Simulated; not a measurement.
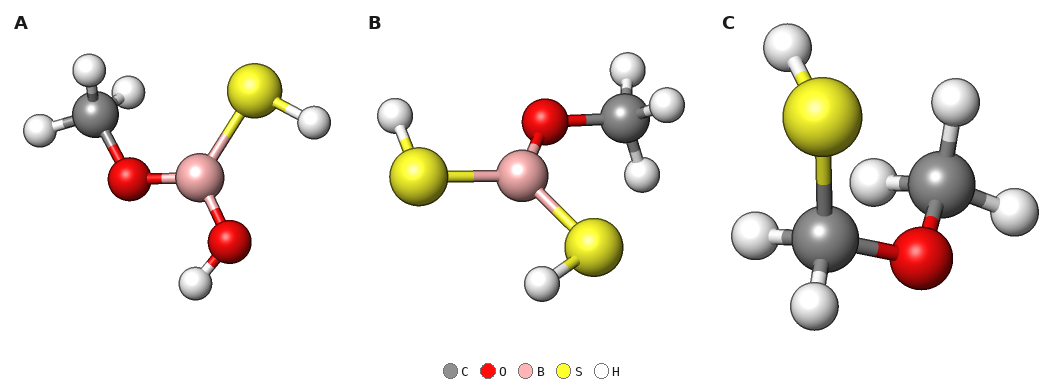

```sh
dft run in.yaml --threads 2 --pin off --events-out ev --progress --plain --max-ram 32768MiB --backend cpu
```

```yaml
crystal:
  periodic: [false, false, false]
  atoms:
    - {symbol: C, position_ang: [1.543282, -0.113669, 0.415148]}
    - {symbol: O, position_ang: [0.520002, -0.496073, -0.480007]}
    - {symbol: B, position_ang: [-0.756949, -0.052563, -0.350254]}
    - {symbol: O, position_ang: [-1.698383, -0.457038, -1.245060]}
    - {symbol: S, position_ang: [-1.232157, 1.077027, 1.003870]}
    - {symbol: H, position_ang: [1.310858, -0.429737, 1.436241]}
    - {symbol: H, position_ang: [2.463485, -0.600750, 0.093983]}
    - {symbol: H, position_ang: [1.691351, 0.970070, 0.403391]}
    - {symbol: H, position_ang: [-1.323649, -1.047244, -1.905901]}
    - {symbol: H, position_ang: [-2.517840, 1.149986, 0.628610]}
basis:
  gaussian: {orbitals: def2-TZVPP}
hamiltonian: {xc: pbe, dispersion: d4}
output: {forces: true, orbitals: {seedname: orbitals}}
```

> Which panel shows the molecule in this file?

A. The file holds CH5BO2S, `COB(O)S`.

Run times: 3 timed runs behind this (inputs of 10 atoms) needed 3.9 to 47 s of wall time each, on 2 threads of AMD EPYC 7R13, plus one NVIDIA H100 GPU for one of the runs. The hosts and some GPUs were shared, so the times are rough. The program was a development build.
